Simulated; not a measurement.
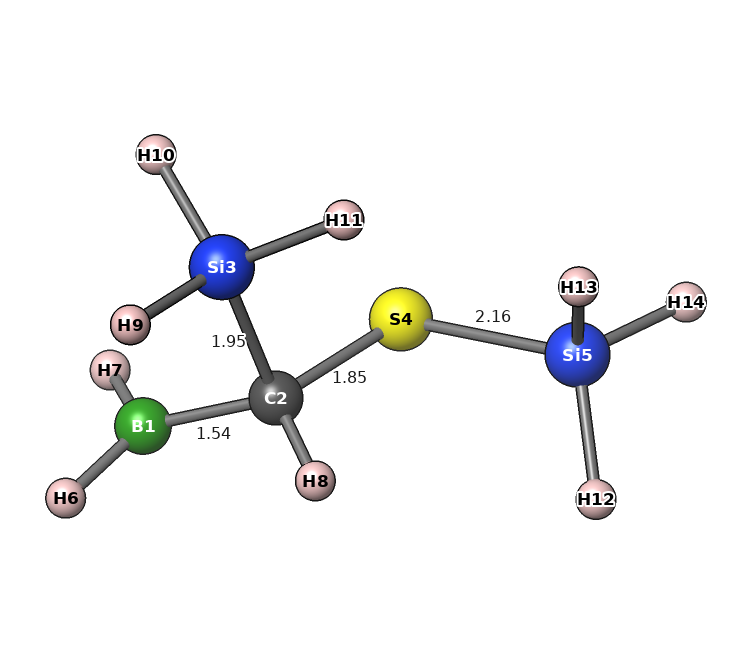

Bond lengths are marked in Å; every bond is drawn as one stick. The geometry was computed by an optimisation with PBE-D4/def2-SVP. No frequency run is at hand to confirm it as a minimum.

> Which of the marked bonds are single, double, triple or aromatic?

B1–C2 single; C2–Si3 single; C2–S4 single; S4–Si5 single.

> Give the structure as SMILES.

B[C@H]([SiH3])S[SiH3]

Cost: the calculation behind this (14 atoms in its input) took 21 s of wall time on 4 threads of Arm Neoverse V1. The host was shared, so the time is rough. The program was a development build.
